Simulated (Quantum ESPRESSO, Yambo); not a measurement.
Te2Mo (2H monolayer), treated twice.

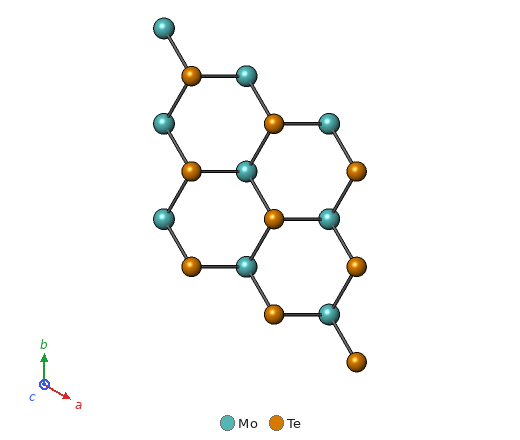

The structure (molybdenum teal, tellurium orange). 3×3×1 cells are drawn.

The cell holds 3 atoms: 1 Mo and 2 Te. Cell: a = 3.560 Å, b = 3.560 Å, c = 17.000 Å, α = 90.0°, β = 90.0°, γ = 120.0°. Vacuum lies along c.

```xyz
3
Lattice="3.5604 0.0000 0.0000 -1.7802 3.0834 0.0000 0.0000 0.0000 17.0000" Properties=species:S:1:pos:R:3
Mo    0.0000    2.0556    8.5000
Te    1.7802    1.0278   10.3104
Te    1.7802    1.0278    6.6896
```

The structure was relaxed with PBE. The runs that relaxed it are not among those shown. Spin-orbit coupling is left out unless a run names it.

The first (Yambo, G0W0 on PBE, norm-conserving files, 6×6×1 mesh, 146 bands, screening to 108.8 eV, Godby-Needs plasmon pole) moved the gap on the mesh from 1.07 eV to 1.73 eV.

**Question.** What gap does the second give (Yambo, one-shot Hartree-Fock on PBE, norm-conserving files, 6×6×1 mesh, 146 bands, static)?

5.32 eV, that is +3.59 eV from the first. Without screening, exchange opens the gap far too much.

The many-body steps are scalar-relativistic: spin-orbit coupling is not in them.

Wall times in the study that this comes from, which may hold more runs than are used here (Te2Mo, 3 atoms, cutoff 88 Ry), all on 4 MPI ranks of Arm Neoverse V1, shared host:

| program | run | level | k-mesh | bands | wall time |
| --- | --- | --- | --- | --- | --- |
| Quantum ESPRESSO's pw.x | SCF | PBE | 12×12×1 | – | 98 s |
| Quantum ESPRESSO's pw.x | states at fixed density | PBE | 6×6×1 | 279 | 3.1 min |

Each time is that of one step. Some steps read the files of earlier runs, which need not all be listed here.

[Paths, hosts, dates, memory and timing lines, banners, echoed tables and standing remarks are left out of the program output.]

[Logs are printed without paths, hosts, clocks, repeated set-up lines and the standing remarks that a program may print on its own settings, such as how far it seeks lower states.]

[Runs of the session that timed out or met a known fault of the program may be left out.]

[Hosts, paths, dates, database ids (printed as entryN), source tags and the programs' standing remarks are cut or masked in the printed files.]

[This study's Quantum ESPRESSO runs used version 7.5.]
